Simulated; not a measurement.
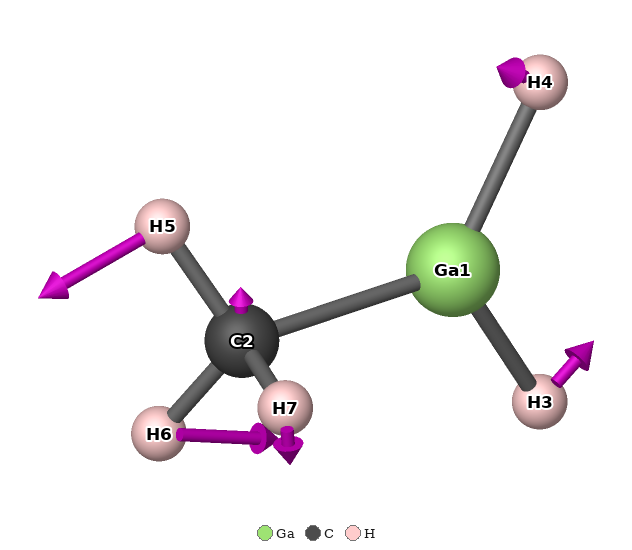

The arrows show one normal mode. Harmonic vibrations computed with RKS PBE0-D4/def2-TZVP at a stationary point of the same level.

### What kind of motion is it?

Mostly Ga–C–H bending.

### Estimate its harmonic wavenumber.

780 cm⁻¹; it is mode 7 of 15 counted from the lowest.

A run of the PBE0-D4/def2-TZVP vibrational analysis behind this (7 atoms in its input) took 16 s (wall time) on 8 threads of Arm Neoverse V1. The host was shared, so the time is rough. The program was a development build.
